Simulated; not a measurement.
## WSO: complex band structure

Wanted: the relaxed cell of WSO, its band edges and its decay constants. It is built by putting O for part of the S in the WS2 structure of space group R3m, with the volume rescaled by atomic radii. The parent structure comes from the Materials Project.

Method: r2SCAN DFT, plane waves, PAW files, in the first sound run; inputs show where later runs differ.

The structure was built from a prototype and need not be the compound's stable phase.

### Step 1. Starting point

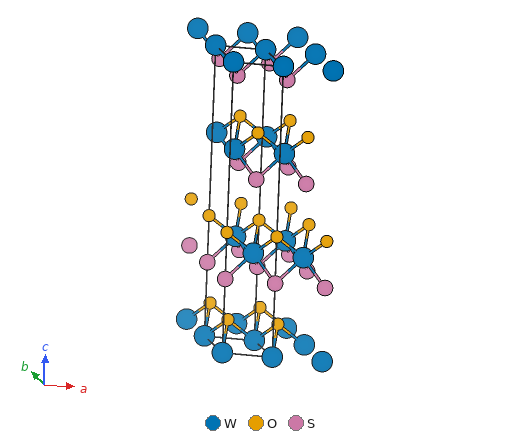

The cell as given, slightly off an axis (tungsten blue, oxygen orange, sulfur pink). 2×2×1 cells are drawn. This picture shows the conventional cell, with its axes. Bonds to atoms that aren't drawn are left out. Some periodic images of atoms are drawn too.

### Step 2. Cell and atoms at rest

The substituted atoms don't fit the parent's cell, so cell and atoms relax together. A small smearing keeps the run stable in case the gap closes on the way.

input.yaml reads:

```yaml
crystal:
  lattice:
    - [1.5074742769, 0.8703406796, 6.1435588588]
    - [-1.5074742769, 0.8703406796, 6.1435588588]
    - [0.0, -1.7406813591, 6.1435588588]
  atoms:
    - { symbol: W, position: [0.99933213, 0.99933213, 0.99933213] }
    - { symbol: O, position: [0.58588768, 0.58588768, 0.58588768] }
    - { symbol: S, position: [0.74608019, 0.74608019, 0.74608019] }
kpoints:
  mp_grid: { grid: [8, 8, 8] }
scf:
  occupations: { method: gaussian, width: 0.03 }
hamiltonian:
  xc: r2scan
output:
  forces: true
  stress: true
relax:
  f_tol: 0.02
  max_steps: 60
  cell: {}
```

Command:

```console
> dft run input.yaml --threads 2 --pin off --max-ram 4096MiB --backend cpu --events-out ev --progress --plain --runs-dir out
```

Numbers of over 12 decimals in the logs are rounded to 6 here.

Output:

```text
basis.fft_grid_basis auto: the FFT boxes are laid along the combinations [[1, 0, -1], [0, 1, -1], [0, 0, 1]] of the cell's own vectors, 3.015, 3.015 and 6.385 Å long. The dense box has 24×24×48 points. Along the cell's own vectors, as sized, it would have 48×48×48, 4.00 times as many. Of the 6 symmetry operations that the crystal satisfies within crystal.symmetry.tolerance (time reversal apart; of a slab, those that  [...]
Engine: dft, x86_64-unknown-linux-gnu
Pseudopotentials: kind: paw
Pseudopotential: W, paw, valence charge 14, recommended cutoff 500 eV (meta_gga), W.paw
Pseudopotential: O, paw, valence charge 6, recommended cutoff 500 eV (meta_gga), O.paw
Pseudopotential: S, paw, valence charge 6, recommended cutoff 500 eV (meta_gga), S.paw
Functional definition: r2SCAN
  parameter k0 = 0.174
  parameter k1 = 0.065
  parameter a1 = 4.9479
  exchange = r2scan_x(k0 = k0, k1 = k1, a1 = a1)
  correlation = r2scan_c
Crystal: 3 atoms, lattice volume = 48.363 Å³
Basis set: ecut = 500 eV, 1241 PW (Γ), FFT grids on a1−a3, a2−a3, a3, exchange–correlation on 96×96×192 points (64 copies of the dense FFT grid, shifted against one another)
Bands: 17, of which v1, the nominal top of the filled ones, is band 13 counted from 1 (12 counted from 0)
Symmetry: 6 space group operations
Space group: R3m (ITA 160), of the structure as read, at distance tolerance 3.6e-5 Å
k-points: 65 of 512 (time reversal used)
Non-local potential: W, projectors of the file, l = 0: 3, l = 1: 2, l = 2: 2, l = 3: 1
Non-local potential: O, projectors of the file, l = 0: 2, l = 1: 2, l = 2: 1
Non-local potential: S, projectors of the file, l = 0: 2, l = 1: 2, l = 2: 2
PAW form: soft (Blöchl's): semilocal exchange-correlation on the pseudo side does not see the compensation charge
PAW frozen core: W, regenerated for the run's functional (the file was generated under x = pbe(κ = 0.804, μ = 0.219515), c = pbe(β = 0.066725))
PAW frozen core: O, regenerated for the run's functional (the file was generated under x = pbe(κ = 0.804, μ = 0.219515), c = pbe(β = 0.066725))
PAW frozen core: S, regenerated for the run's functional (the file was generated under x = pbe(κ = 0.804, μ = 0.219515), c = pbe(β = 0.066725))
PAW one-centre angular grid: W, 590 points (default); XC on 160 Gauss nodes
PAW one-centre angular grid: O, 302 points (default); XC on 160 Gauss nodes
PAW one-centre angular grid: S, 302 points (default); XC on 160 Gauss nodes
Initial density: superposition of atomic densities (neutral atoms: chi_scale 0, normalization atom), corrected by the library's trained network
Initial wavefunctions: pseudopotential atomic-orbital guess
Functional: x = r2scan, c = r2scan; τ floored in thin density (d = 2e-4 eV/Å³)
SCF iter   1: F=—  HF=-11872.038532 eV  |F-HF|=—  |Δ(HF+E_count)|=         —  Δρ=1.04e-2  dr2=3.95e-2  dr2_τ=1.05e-1  ethr=1.77e-3  ⟨swp⟩=6.4  Hψ=6684  notcnv=0
preconditioner: auto → none  [insulator: Δε(μ)=1.258 eV  Ē_g=10.040 eV  σ=0.030 eV  W_gap=1.00  n_scr=10 (ndim 8)  ℏωp=22.7 eV  f_vac=0.125  D(μ)=0.00/eV (n_scr^D=0)  ε∞_Penn≈6.1]
SCF iter   2: F=—  HF=-11872.124556 eV  |F-HF|=—  |Δ(HF+E_count)|=   8.60e-2  Δρ=9.41e-3  dr2=5.75e-2  dr2_τ=3.39e-3  ethr=1.52e-4  ⟨swp⟩=3.0  Hψ=2660  notcnv=0
SCF iter   3: F=—  HF=-11872.121605 eV  |F-HF|=—  |Δ(HF+E_count)|=   2.95e-3  Δρ=6.69e-3  dr2=2.29e-2  dr2_τ=2.19e-3  ethr=1.52e-4  ⟨swp⟩=2.7  Hψ=2022  notcnv=0
SCF iter   4: F=—  HF=-11872.121840 eV  |F-HF|=—  |Δ(HF+E_count)|=   2.36e-4  Δρ=2.89e-3  dr2=7.46e-3  dr2_τ=4.70e-4  ethr=8.82e-5  ⟨swp⟩=2.0  Hψ=1813  notcnv=0
SCF iter   5: F=—  HF=-11872.121406 eV  |F-HF|=—  |Δ(HF+E_count)|=   4.34e-4  Δρ=1.03e-3  dr2=2.71e-4  dr2_τ=6.79e-5  ethr=2.87e-5  ⟨swp⟩=2.2  Hψ=1753  notcnv=0
SCF iter   6: F=—  HF=-11872.121554 eV  |F-HF|=—  |Δ(HF+E_count)|=   1.48e-4  Δρ=3.28e-4  dr2=2.52e-5  dr2_τ=2.04e-6  ethr=1.04e-6  ⟨swp⟩=2.7  Hψ=1875  notcnv=0
SCF iter   7: F=—  HF=-11872.121573 eV  |F-HF|=—  |Δ(HF+E_count)|=   1.91e-5  Δρ=7.34e-5  dr2=9.71e-7  dr2_τ=1.04e-7  ethr=9.70e-8  ⟨swp⟩=2.0  Hψ=1615  notcnv=0
SCF iter   8: F=-11872.121574 eV  HF=-11872.121574 eV  |F-HF|=3.58e-8  |Δ(HF+E_count)|=   1.39e-6  Δρ=1.31e-5  dr2=2.55e-8  dr2_τ=4.14e-9  ethr=3.85e-10  ⟨swp⟩=4.3  Hψ=5496  notcnv=0
SCF 1 converged in 8 iterations: F = -11872.121574 eV  dr2 = 2.55e-8
  greatest PAW one-centre occupation: 0.999 electrons in one spin orbital (limit 2), on the W atom at site 0 (counted from 0), in its partial waves of l = 0
relax step   1: F+E_penalty+E_count = -11872.12157446 eV  Δ(F+E_penalty+E_count) = +0.000e0 eV  max|allowed force component| = 8.027e0 eV/Å  Δτ_max = 0.0000 Å  P = -4.284 GPa  Ω = 48.363 Å³  (8 SCF iters, dr2 threshold 1.00e-7 eV, accepted)
Crystal: 3 atoms, lattice volume = 47.214 Å³
Basis set: ecut = 500 eV, 1215 PW (Γ), FFT grids on a1−a3, a2−a3, a3, exchange–correlation on 96×96×192 points (64 copies of the dense FFT grid, shifted against one another)
Initial density: handed on by an earlier stage of this run
Initial wavefunctions: those handed on with the density
iter 1 solved again at ethr=1.91e-3 eV; its pass at ethr=3.10e-3 eV (dr2=4.97e-1 eV) is discarded
SCF iter   1: F=—  HF=-11872.357266 eV  |F-HF|=—  |Δ(HF+E_count)|=         —  Δρ=4.10e-2  dr2=4.99e-1  dr2_τ=6.32e0  ethr=1.91e-3  ⟨swp⟩=1.0  Hψ=8177  notcnv=0
automatic band count: iteration 1 solves 16 bands in place of 17: the levels show a gap, and the empty bands left out lie too high to hold charge; the band table lists the bands solved (type scf.n_extra_bands for more)
preconditioner: auto → none  [insulator: Δε(μ)=1.024 eV  Ē_g=10.578 eV  σ=0.030 eV  W_gap=1.00  n_scr=10 (ndim 8)  ℏωp=22.9 eV  f_vac=0.128  D(μ)=0.00/eV (n_scr^D=0)  ε∞_Penn≈5.7]
SCF iter   2: F=—  HF=-11873.173570 eV  |F-HF|=—  |Δ(HF+E_count)|=   8.16e-1  Δρ=2.69e-2  dr2=4.00e-1  dr2_τ=5.97e-2  ethr=1.91e-3  ⟨swp⟩=3.8  Hψ=2613  notcnv=0
SCF iter   3: F=—  HF=-11873.098497 eV  |F-HF|=—  |Δ(HF+E_count)|=   7.51e-2  Δρ=9.98e-3  dr2=2.35e-2  dr2_τ=3.40e-3  ethr=1.54e-3  ⟨swp⟩=2.4  Hψ=2169  notcnv=0
SCF iter   4: F=—  HF=-11873.103575 eV  |F-HF|=—  |Δ(HF+E_count)|=   5.08e-3  Δρ=3.52e-3  dr2=1.67e-3  dr2_τ=5.11e-4  ethr=9.05e-5  ⟨swp⟩=2.2  Hψ=1690  notcnv=0
SCF iter   5: F=—  HF=-11873.105381 eV  |F-HF|=—  |Δ(HF+E_count)|=   1.81e-3  Δρ=1.01e-3  dr2=1.32e-4  dr2_τ=3.92e-5  ethr=6.44e-6  ⟨swp⟩=2.0  Hψ=1812  notcnv=0
SCF iter   6: F=—  HF=-11873.105578 eV  |F-HF|=—  |Δ(HF+E_count)|=   1.97e-4  Δρ=3.62e-4  dr2=1.50e-4  dr2_τ=6.63e-6  ethr=5.09e-7  ⟨swp⟩=2.2  Hψ=1860  notcnv=0
[...]
preconditioner: auto → none  [insulator: Δε(μ)=1.532 eV  Ē_g=10.238 eV  σ=0.030 eV  W_gap=1.00  n_scr=10 (ndim 8)  ℏωp=23.7 eV  f_vac=0.040  D(μ)=0.00/eV (n_scr^D=0)  ε∞_Penn≈6.4]
SCF iter   2: F=—  HF=-11873.239870 eV  |F-HF|=—  |Δ(HF+E_count)|=   1.01e-1  Δρ=1.53e-2  dr2=1.36e-1  dr2_τ=1.41e-2  ethr=4.42e-4  ⟨swp⟩=3.8  Hψ=2510  notcnv=0
SCF iter   3: F=—  HF=-11873.215109 eV  |F-HF|=—  |Δ(HF+E_count)|=   2.48e-2  Δρ=6.42e-3  dr2=6.63e-3  dr2_τ=1.06e-3  ethr=4.42e-4  ⟨swp⟩=2.6  Hψ=2133  notcnv=0
SCF iter   4: F=—  HF=-11873.217354 eV  |F-HF|=—  |Δ(HF+E_count)|=   2.25e-3  Δρ=1.99e-3  dr2=2.64e-3  dr2_τ=1.66e-4  ethr=2.55e-5  ⟨swp⟩=2.0  Hψ=1690  notcnv=0
SCF iter   5: F=—  HF=-11873.217207 eV  |F-HF|=—  |Δ(HF+E_count)|=   1.48e-4  Δρ=8.58e-4  dr2=4.43e-4  dr2_τ=3.61e-5  ethr=1.02e-5  ⟨swp⟩=2.0  Hψ=1621  notcnv=0
SCF iter   6: F=—  HF=-11873.217153 eV  |F-HF|=—  |Δ(HF+E_count)|=   5.38e-5  Δρ=3.51e-4  dr2=1.77e-5  dr2_τ=4.15e-6  ethr=1.71e-6  ⟨swp⟩=2.0  Hψ=1512  notcnv=0
SCF iter   7: F=—  HF=-11873.217170 eV  |F-HF|=—  |Δ(HF+E_count)|=   1.71e-5  Δρ=1.05e-4  dr2=1.50e-6  dr2_τ=3.25e-7  ethr=6.82e-8  ⟨swp⟩=2.2  Hψ=1867  notcnv=0
SCF iter   8: F=-11873.217172 eV  HF=-11873.217172 eV  |F-HF|=1.17e-7  |Δ(HF+E_count)|=   2.09e-6  Δρ=2.71e-5  dr2=1.10e-7  dr2_τ=2.43e-8  ethr=1.15e-9  ⟨swp⟩=5.8  Hψ=4537  notcnv=0
SCF 3 converged in 8 iterations: F = -11873.217172 eV  dr2 = 1.10e-7
relax step   3: F+E_penalty+E_count = -11873.21717234 eV  Δ(F+E_penalty+E_count) = -1.116e-1 eV  max|allowed force component| = 5.024e-1 eV/Å  Δτ_max = 0.1545 Å  P = -0.748 GPa  Ω = 44.111 Å³  energy of the carried Pulay correction = +1.709e-3 eV  (8 SCF iters, dr2 threshold 3.00e-7 eV, accepted)
[...]
relax step   4: F+E_penalty+E_count = -11873.22404928 eV  Δ(F+E_penalty+E_count) = -6.877e-3 eV  max|allowed force component| = 7.357e-2 eV/Å  Δτ_max = 0.0288 Å  P = -0.420 GPa  Ω = 44.707 Å³  energy of the carried Pulay correction = +1.460e-3 eV  (7 SCF iters, dr2 threshold 3.00e-7 eV, accepted)
[...]
relax step   5: F+E_penalty+E_count = -11873.22429898 eV  Δ(F+E_penalty+E_count) = -2.497e-4 eV  max|allowed force component| = 3.778e-2 eV/Å  Δτ_max = 0.0072 Å  P = +0.195 GPa  Ω = 44.760 Å³  energy of the carried Pulay correction = +1.438e-3 eV  (6 SCF iters, dr2 threshold 3.00e-7 eV, accepted)
[...]
relax step   6: F+E_penalty+E_count = -11873.22432130 eV  Δ(F+E_penalty+E_count) = -2.233e-5 eV  max|allowed force component| = 5.944e-3 eV/Å  Δτ_max = 0.0017 Å  P = +0.021 GPa  Ω = 44.837 Å³  energy of the carried Pulay correction = +1.407e-3 eV  (6 SCF iters, dr2 threshold 1.34e-7 eV, accepted)
[...]
relax step   7: F+E_penalty+E_count = -11873.22431406 eV  Δ(F+E_penalty+E_count) = +7.247e-6 eV  max|allowed force component| = 6.815e-4 eV/Å  Δτ_max = 0.0009 Å  P = +0.001 GPa  Ω = 44.864 Å³  energy of the carried Pulay correction = +1.395e-3 eV  (6 SCF iters, dr2 threshold 8.30e-9 eV, accepted)
Basis set: ecut = 500 eV, 1167 PW (Γ), FFT grids on a1−a3, a2−a3, a3, exchange–correlation on 96×96×180 points (64 copies of the dense FFT grid, shifted against one another)
Initial wavefunctions: pseudopotential atomic-orbital guess (no wavefunctions were taken with the density)
iter 1 solved again at ethr=4.31e-7 eV; its pass at ethr=3.10e-3 eV (dr2=1.12e-4 eV) is discarded
SCF iter   1: F=—  HF=-11873.222826 eV  |F-HF|=—  |Δ(HF+E_count)|=         —  Δρ=2.26e-4  dr2=2.26e-6  dr2_τ=2.07e-5  ethr=4.31e-7  ⟨swp⟩=3.4  Hψ=9689  notcnv=0
preconditioner: auto → none  [insulator: Δε(μ)=1.513 eV  Ē_g=10.758 eV  σ=0.030 eV  W_gap=1.00  n_scr=10 (ndim 8)  ℏωp=23.5 eV  f_vac=0.075  D(μ)=0.00/eV (n_scr^D=0)  ε∞_Penn≈5.8]
SCF iter   2: F=—  HF=-11873.222831 eV  |F-HF|=—  |Δ(HF+E_count)|=   4.94e-6  Δρ=1.12e-4  dr2=5.89e-7  dr2_τ=8.11e-7  ethr=8.70e-9  ⟨swp⟩=2.0  Hψ=1680  notcnv=0
SCF iter   3: F=—  HF=-11873.222832 eV  |F-HF|=—  |Δ(HF+E_count)|=   1.47e-6  Δρ=4.02e-5  dr2=1.06e-6  dr2_τ=9.23e-8  ethr=2.26e-9  ⟨swp⟩=2.0  Hψ=1826  notcnv=0
SCF iter   4: F=—  HF=-11873.222832 eV  |F-HF|=—  |Δ(HF+E_count)|=   2.00e-7  Δρ=5.50e-6  dr2=5.30e-9  dr2_τ=1.86e-9  ethr=2.26e-9  ⟨swp⟩=2.0  Hψ=1564  notcnv=0
SCF iter   5: F=—  HF=-11873.222832 eV  |F-HF|=—  |Δ(HF+E_count)|=   6.24e-9  Δρ=3.20e-6  dr2=6.22e-9  dr2_τ=7.17e-10  ethr=2.04e-11  ⟨swp⟩=2.8  Hψ=2244  notcnv=0
SCF iter   6: F=—  HF=-11873.222832 eV  |F-HF|=—  |Δ(HF+E_count)|=  5.35e-10  Δρ=1.21e-6  dr2=3.42e-10  dr2_τ=1.09e-10  ethr=2.04e-11  ⟨swp⟩=2.2  Hψ=1510  notcnv=0
SCF iter   7: F=-11873.222832 eV  HF=-11873.222832 eV  |F-HF|=2.36e-11  |Δ(HF+E_count)|=  2.04e-10  Δρ=2.73e-7  dr2=1.14e-11  dr2_τ=6.47e-12  ethr=1.00e-12  ⟨swp⟩=5.9  Hψ=6479  notcnv=0
SCF 8 converged in 7 iterations: F = -11873.222832 eV  dr2 = 1.14e-11
relax step   8: F+E_penalty+E_count = -11873.22283186 eV  Δ(F+E_penalty+E_count) = +1.482e-3 eV  max|allowed force component| = 7.178e-4 eV/Å  Δτ_max = 0.0000 Å  P = +0.009 GPa  Ω = 44.864 Å³  stress off target by 2.26e-2 GPa  SCF on the basis re-selected at this cell (its energy is not comparable with the rows above)  (7 SCF iters)
basis re-selected at this cell: Δ(F+E_penalty+E_count) = +1.482e-3 eV, ΔP = +0.008 GPa vs the last step (what re-selecting the basis moved, of the pressure what is left beyond the Pulay correction that the steps carried, after the strain that the cell walked since its last selection, with what the two solves' SCF thresholds leave and, on support functions, any second-order correction that the steps lacked; it is no measure of the basis error at this ecutwfc). The dense FFT grid was sized anew with the basis: this SCF ran on 24×24×45 points, the steps before it on 24×24×48, so part of this shift can come from that change (see relax.cell in the input reference). [rest of the remark cut]
SCF converged after 7 iterations
Free energy (F): -11873.222832 eV
Harris-Foulkes:  -11873.222832 eV  (|F-HF|=2.36e-11)
Internal energy: -11873.222832 eV  (E = F + TS)
E sigma→0 (E₀):  -11873.222832 eV
Fermi energy:    12.681996 eV
--- Per-component energies (eV) ---
  E_band       = -227.308107
  E_kinetic    = 735.512618
  E_local      = -2067.025402  (includes V_loc(G=0)·N_el)
  E_nonlocal   = 76.218361
  E_hartree    = 819.364370
  E_xc         = -414.730209
  E_vxc        = -460.787407  (∫ρ·V_xc dr)
  E_paw        = -9362.085598  (= ΣΔE_a)
  E_vpaw       = -174.601299  (= ΣTr[D̂ρ^β])
  E_aug_tail   = 0.001003  (compensation charges beyond the density's cutoff)
  E_vtau       = 24.645353  (kinetic-family band-sum trace: ∫τ·v_τ [+ j·A + Jᵃ·Aᵃ] dr)
  E_ewald      = -1659.748319
  E_core_change = -0.729656  (= ΣΔE_core)
  E_smearing   = -0.000000  (= −TS)
  E_closure    = -0.000000  (closes the sum)
  Σ components = -11873.222832   (vs F -11873.222832, Δ=0.00e0)
--- Forces (eV/Å), atoms counted from 1 ---
  atom   1  W     -0.00000000    -0.00000000    -0.00023660
  atom   2  O      0.00000000    -0.00000000    -0.00047970
  atom   3  S     -0.00000000     0.00000000     0.00071857
  max |Σ_I F_I| component: 2.27e-6 eV/Å
--- Stress (GPa, compression-positive) ---
        0.002325       0.000000      -0.000000
        0.000000       0.002325       0.000000
       -0.000000       0.000000       0.022623
  P = ⅓ Tr σ = 0.0091 GPa (0.091 kbar)
--- Relaxed structure (7 steps of the walk, 7 accepted, 1 SCFs on fresh bases) ---
  F+E_penalty+E_count = -11873.22283186 eV   max|allowed force component| = 7.178e-4 eV/Å   (the final SCF, on the basis selected at the relaxed cell)
  cell:  # Å, volume = 44.8642 Å³
    - [1.495024, 0.863152, 5.794464]
    - [-1.495024, 0.863152, 5.794464]
    - [0, -1.726305, 5.794464]
  atoms:
    - { symbol: W, position: [0.990558, 0.990558, 0.990558] }
    - { symbol: O, position: [0.590129, 0.590129, 0.590129] }
    - { symbol: S, position: [0.750613, 0.750613, 0.750613] }
```

The job ended after 22 s (2 threads of Intel Xeon 6975P-C (Granite Rapids), shared host; peak memory 0.55 GiB; 42 s of CPU time).

Relaxation path:

```csv
step,energy less that of the first step (eV),largest force component (eV/Å),pressure (GPa),volume (Å³)
1,0.0000,8.0273,-4.28,48.36
2,-0.9840,2.1860,2.33,47.21
3,-1.0956,0.5024,-0.75,44.11
4,-1.1025,0.0736,-0.42,44.71
5,-1.1027,0.0378,0.20,44.76
6,-1.1027,0.0059,0.02,44.84
7,-1.1027,0.0007,0.00,44.86
8*,-1.1013,0.0007,0.01,44.86
```

Relaxation steps marked * repeat the geometry before them on a plane-wave basis chosen anew for their cell, so energy and pressure can jump there.

Forces are held to the 6 operations that the run works with; a distortion that breaks them can't arise in this run.

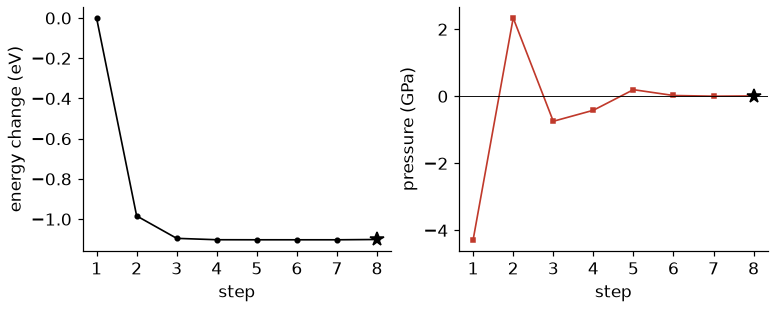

Energy and pressure along the relaxation. Stars mark steps on a basis chosen anew.

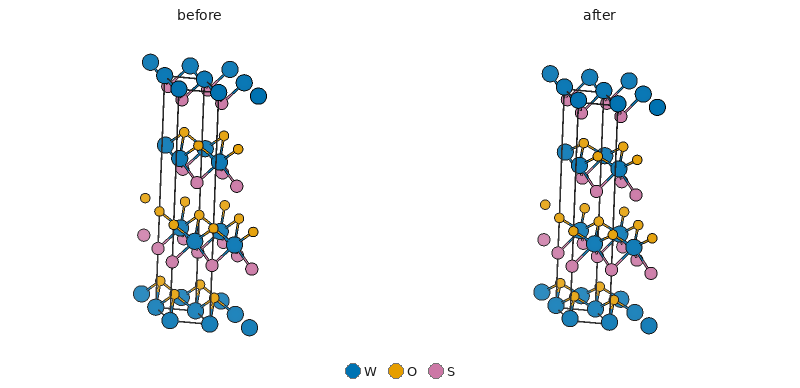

Before and after, at one scale. Bonds to atoms that aren't drawn are left out.

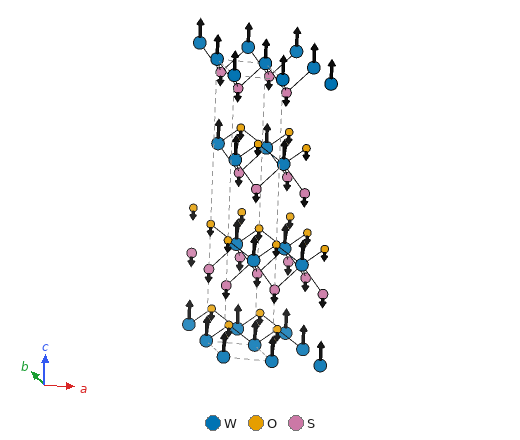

Displacements in the relaxation, exaggerated, measured against the changing cell; the longest in the cell stands for 0.15 Å. Bonds to atoms that aren't drawn are left out. 2×2×1 conventional cells are drawn. Some periodic images of atoms are drawn too.

```csv
"conventional cell, symmetrised",before,after,change
a (Å),3.015,2.990,-0.8 %
b (Å),3.015,2.990,-0.8 %
c (Å),18.431,17.383,-5.7 %
volume (Å³/atom),16.12,14.95,-7.2 %
```

The atoms that moved most (Å, as changes of fractional coordinates times the final cell):

```csv
atom,dx,dy,dz,length
W1,0.000,0.000,-0.153,0.153
S3,0.000,0.000,0.079,0.079
O2,0.000,0.000,0.074,0.074
```

Final coordinates:

```xyz
3
Lattice="1.4950 0.8632 5.7945 -1.4950 0.8632 5.7945 0.0000 -1.7263 5.7945" Properties=species:S:1:pos:R:3 pbc="T T T"
W     0.0000    0.0000   17.2192
O     0.0000    0.0000   10.2584
S     0.0000    0.0000   13.0482
```

Numbers from this step:

| Property | Result |
| --- | --- |
| free energy | -11873.2228 eV |
| Fermi energy | 12.68 eV |
| pressure | 0.009091 GPa |

The largest force component on a free atom ends at 7.2e-4 eV/Å.

(Part 1 of 4 ends here.)

[Logs are printed without paths, hosts, clocks, repeated set-up lines and the standing remarks that a program may print on its own settings, such as how far it seeks lower states.]

[Hosts, paths, dates, database ids (printed as entryN), source tags and the programs' standing remarks are cut or masked in the printed files.]
